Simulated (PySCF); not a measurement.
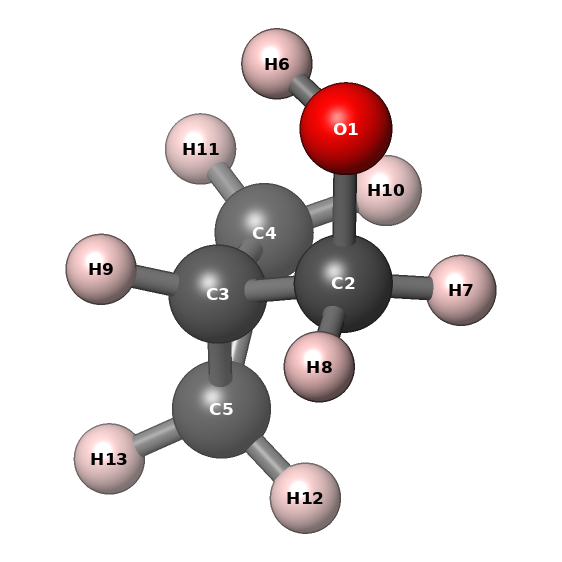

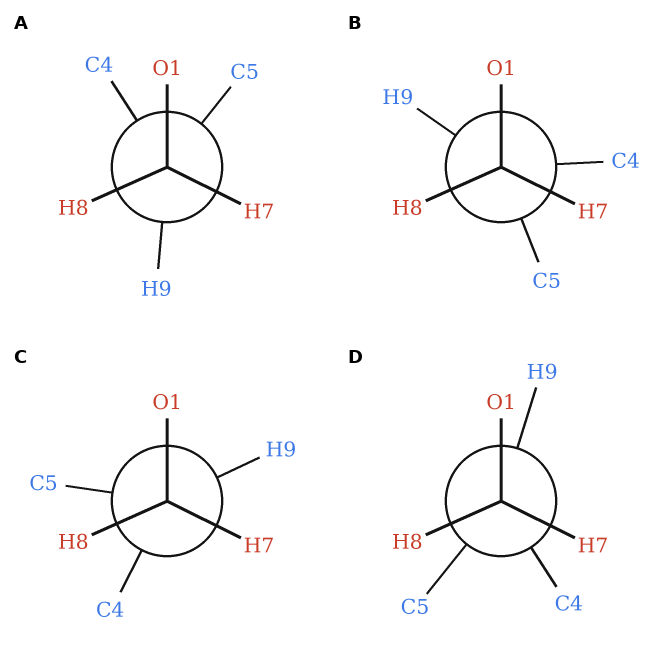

Distant atoms are faded towards the background colour. Bonds that would overlap in a projection are set slightly apart. Geometry: a frame of a GFN2-xTB molecular-dynamics simulation, not a minimum.

### Which Newman projection shows the view along C2–C3, with C2 in front?

B. The torsion angle O1–C2–C3–C4 is 87°, about perpendicular.

The PBE0/pcSseg-1 NMR shielding run behind this (13 atoms in its input) took 25 s on one thread (processor not recorded).
